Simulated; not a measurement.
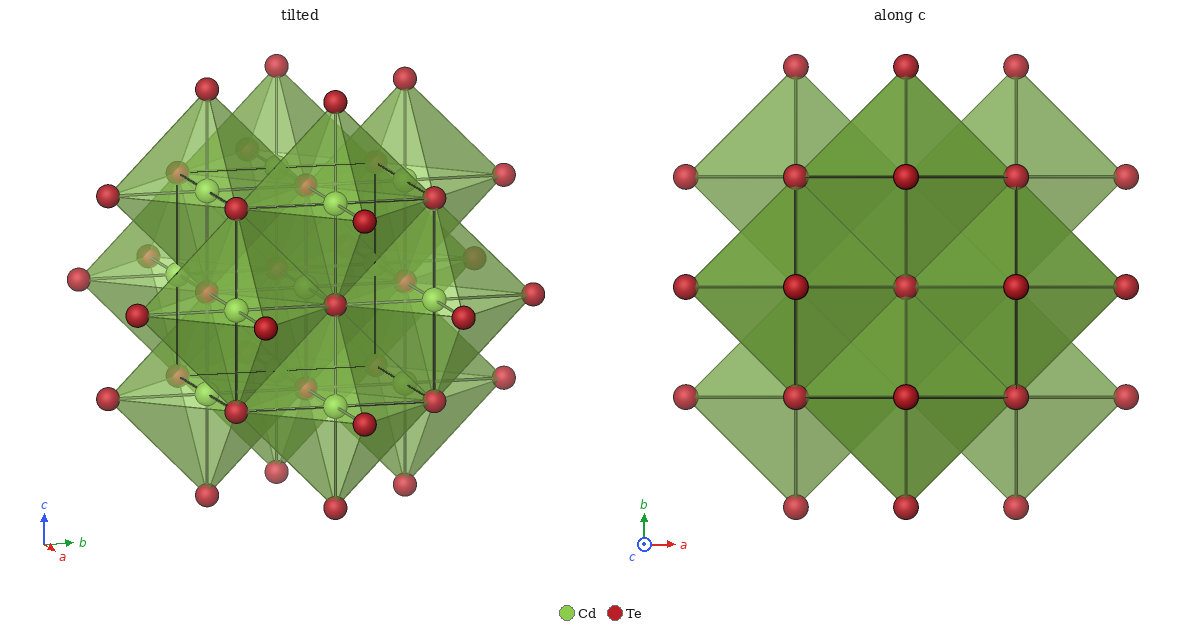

We look at a polyhedral model of the crystal slightly off an axis and along the c axis. The conventional unit cell is drawn as a box. Some atoms of the next cells are drawn as well.

The lattice constants are a = 6.410 Å, b = 6.410 Å, c = 6.410 Å, α = 90.00°, β = 90.00°, γ = 90.00°.

The composition is CdTe.

Which Bravais lattice does it have?

Face-centred cubic.

What space-group symmetry does the structure have?

Fm-3m (No. 225), with Cd on 4b and Te on 4a.

Which textbook structure type do you recognise?

Rock salt (NaCl type).

Which atoms are bonded to Cd?

Each Cd has six Te in an octahedral arrangement at about 3.2 Å.

It derives from a structure type known for this compound. Earlier steps of the study may have refined or changed the cell and positions. It was the input of a calculation with the program.

At this level of theory the cell isn't at rest (stretched, at -5 GPa), so its distances can differ from those at equilibrium, the more so the softer the solid.

A run of the PBE single point behind this (2 atoms in its input) needed 0.92 s (wall time) on 4 threads of Arm Neoverse V2, with a peak memory of 0.38 GiB. The host was shared with other jobs. The program was a development build.
